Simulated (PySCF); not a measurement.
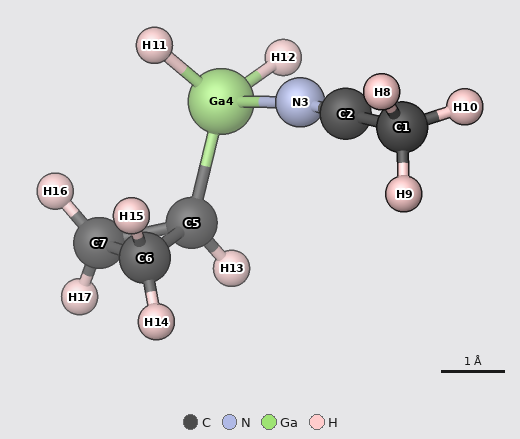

*The structure (ball-and-stick view, seen at a tilt; atoms are numbered from 1 in the order of the input). Sticks mark near contacts.*

NMR shielding calculation of C5H10GaN

System: C5H10GaN, SMILES CC#[N+][GaH2-][CH]1CC1.
Method: GIAO B97-2/def2-SVP NMR shielding, non-relativistic, gas phase (PySCF 2.14.0).

Some settings of this run were made unusual or wrong on purpose. The geometry comes from this level: GFN2-xTB. Figures and captions count atoms from 1; the log counts them from 0 in places.

## Input
```
{"job": {"kind": "nmr", "xc": "B97-2", "basis": "def2-SVP", "pop": false, "scf": {"damp": 2.0, "max_cycle": 54}}, "charge": 0, "multiplicity": 1}
C      3.526496     0.437509     0.093994
C      2.172744     0.479996    -0.347637
N      1.083548     0.519608    -0.707836
Ga    -0.872160     0.339945    -1.162112
C     -1.486549    -0.892519     0.285800
C     -1.385055    -0.335260     1.688577
C     -2.721144    -0.460259     1.045781
H      3.855490     1.442015     0.360599
H      3.605693    -0.212967     0.965261
H      4.158655     0.050473    -0.705235
H     -1.216558     1.829244    -0.952047
H     -0.622831    -0.109998    -2.619321
H     -1.364405    -1.975069     0.225996
H     -1.141786    -1.004002     2.503705
H     -0.983867     0.666785     1.812036
H     -3.216377     0.455976     0.739444
H     -3.398891    -1.219446     1.412546
```

The first line tells a small driver script what to run in PySCF; the rest is the geometry in Å.

Run on 1 CPU thread, shared host.

Run as:
```bash
OMP_NUM_THREADS=1 python <driver script> task.json out
```

## Output
```
damping 2.00 in the first 6 cycles
final grid: 134048 points
cycle   1  E = -2175.9943705716  dE =  2.320e-01  |g| = 5.686e-01  |ddm| = 4.264e+00
cycle   2  E = -2175.1368256635  dE =  8.575e-01  |g| = 2.009e+00  |ddm| = 1.195e+00
cycle   3  E = -2144.0456980400  dE =  3.109e+01  |g| = 8.918e+00  |ddm| = 8.318e+00
cycle   4  E = -1883.2911639431  dE =  2.608e+02  |g| = 2.576e+01  |ddm| = 4.770e+01
cycle   5  E = -1467.8387133563  dE =  4.155e+02  |g| = 1.606e+01  |ddm| = 4.561e+01
cycle   6  E = -1893.4023454554  dE = -4.256e+02  |g| = 1.259e+01  |ddm| = 7.611e+01
cycle   7  E = -1506.1443840243  dE =  3.873e+02  |g| = 2.186e+01  |ddm| = 9.559e+01
cycle   8  E = -2064.6953900084  dE = -5.586e+02  |g| = 1.119e+01  |ddm| = 7.010e+01
cycle   9  E = -2052.4235262462  dE =  1.227e+01  |g| = 1.359e+01  |ddm| = 2.265e+02
cycle  10  E = -2118.0092911896  dE = -6.559e+01  |g| = 9.535e+00  |ddm| = 2.263e+02
cycle  11  E = -2174.2382049138  dE = -5.623e+01  |g| = 3.246e+00  |ddm| = 2.270e+01
cycle  12  E = -2174.8515626128  dE = -6.134e-01  |g| = 2.187e+00  |ddm| = 3.591e+00
cycle  13  E = -2175.2340850486  dE = -3.825e-01  |g| = 1.815e+00  |ddm| = 2.829e+00
cycle  14  E = -2176.0547653063  dE = -8.207e-01  |g| = 3.099e-01  |ddm| = 1.491e+00
cycle  15  E = -2176.0646619539  dE = -9.897e-03  |g| = 1.976e-01  |ddm| = 4.330e-01
cycle  16  E = -2176.0737829143  dE = -9.121e-03  |g| = 4.303e-02  |ddm| = 2.004e-01
cycle  17  E = -2176.0740874483  dE = -3.045e-04  |g| = 1.211e-02  |ddm| = 4.894e-02
cycle  18  E = -2176.0741209815  dE = -3.353e-05  |g| = 3.556e-03  |ddm| = 1.808e-02
cycle  19  E = -2176.0741244093  dE = -3.428e-06  |g| = 1.169e-03  |ddm| = 4.910e-03
cycle  20  E = -2176.0741247061  dE = -2.967e-07  |g| = 3.161e-04  |ddm| = 1.283e-03
cycle  21  E = -2176.0741247283  dE = -2.226e-08  |g| = 1.021e-04  |ddm| = 3.121e-04
cycle  22  E = -2176.0741247303  dE = -1.998e-09  |g| = 4.360e-05  |ddm| = 1.244e-04
cycle  23  E = -2176.0741247308  dE = -4.766e-10  |g| = 1.289e-05  |ddm| = 5.524e-05
converged SCF energy = -2176.0741247308

GIAO shielding tensors (ppm)
atom      isotropic    diamagn.    paramagn.     s11        s22        s33       span
  0 C      196.498     251.428     -54.930    189.719    189.967    209.809     20.089
  1 C       80.412     282.852    -202.440    -14.439    -13.928    269.603    284.041
  2 N       42.055     324.431    -282.376   -101.599    -98.143    325.908    427.506
  3 Ga    1653.449    2639.192    -985.742   1541.817   1657.110   1761.421    219.604
  4 C      197.996     245.085     -47.089    162.599    196.255    235.134     72.535
  5 C      191.630     249.123     -57.492    161.726    186.829    226.336     64.610
  6 C      190.558     254.752     -64.194    161.934    185.689    224.052     62.118
  7 H       29.842      27.474       2.368     25.005     27.678     36.843     11.838
  8 H       29.781      31.693      -1.912     24.677     28.444     36.224     11.547
  9 H       29.842      26.511       3.332     24.878     27.697     36.952     12.074
 10 H       28.475      31.180      -2.706     22.363     24.096     38.965     16.602
 11 H       27.573      29.545      -1.972     20.453     23.253     39.014     18.561
 12 H       32.410      31.879       0.531     25.567     28.466     43.197     17.630
 13 H       31.526      31.510       0.016     25.816     27.246     41.515     15.699
 14 H       31.779      34.216      -2.437     25.492     29.863     39.982     14.490
 15 H       31.620      32.254      -0.634     24.505     29.949     40.405     15.900
 16 H       31.444      30.057       1.387     25.310     27.198     41.824     16.514
```

## What the run reported

```tsv
quantity	value
outcome	converged
total energy	−2176.074125 hartree
HOMO	−6.29 eV
LUMO	−0.56 eV
dipole moment	7.52 D
isotropic shielding, C	80.4 to 198.0 ppm
isotropic shielding, N	42.1 ppm
isotropic shielding, Ga	1653.4 ppm
isotropic shielding, H	27.6 to 32.4 ppm
wall time	41 s
peak memory	0.74 GiB
```

## Diagnosis

Some settings of this run were drawn to be unusual or wrong. It converged; results that depend on the unusual settings are not reference values. Spin–orbit coupling is left out, which matters for the heavy atoms.

Hardware: one thread of Intel Xeon Platinum 8488C. The machine was shared with other jobs.
